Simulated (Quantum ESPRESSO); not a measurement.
# Electron bands of Ti₂CO₂

A single layer of Ti₂CO₂ with a hexagonal cell, 4.4 Å from its lowest to its highest nuclei; a = 3.029 Å in the plane. The bands below were calculated in Quantum ESPRESSO with the PBE functional (a plane-wave cutoff of 1034 eV). Dots are the computed points. Zero is the top of the valence band.

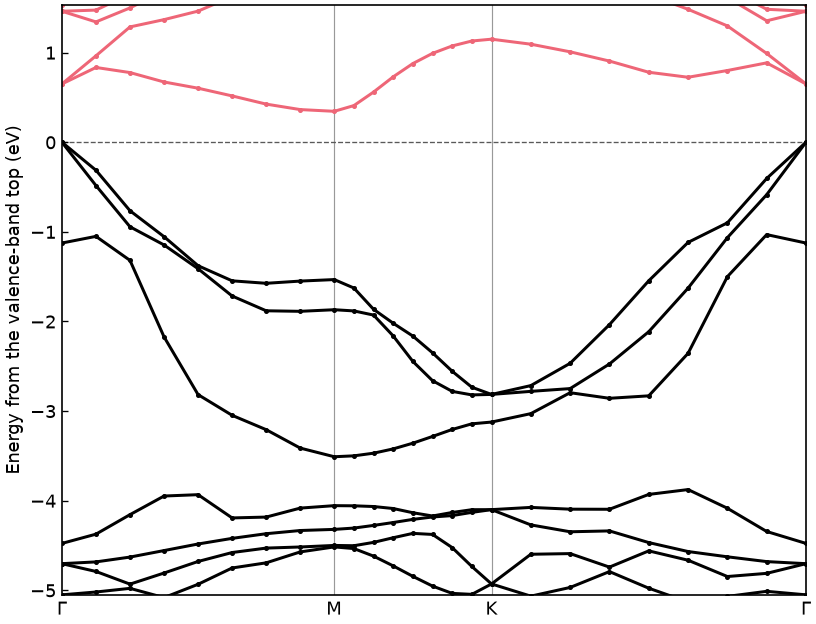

## Read from the plot

1. Where on the path is the highest filled state?
2. Where is the bottom of the conduction band?
3. Is the gap on this path direct, and how large is it?

## Answers

1. At Γ.
2. At M.
3. Indirect, 0.34 eV; the smallest vertical gap is 0.65 eV.

Gaps from PBE tend to fall short of measured ones, often by a third or more.

Measured cost of this study's runs, whether or not they are used above (Quantum ESPRESSO's pw.x, PBE, Ti2CO2, 5 atoms, cutoff 76 Ry), all on 4 MPI ranks of Arm Neoverse V1, shared host:

| run | k-mesh | wall time |
| --- | --- | --- |
| SCF | 12×12×1 | 41 s |
| bands at fixed density | – | 8.9 s |

Each time is that of one step. Some steps read the files of earlier runs, which need not all be listed here.

[This study's Quantum ESPRESSO runs used version 7.5.]
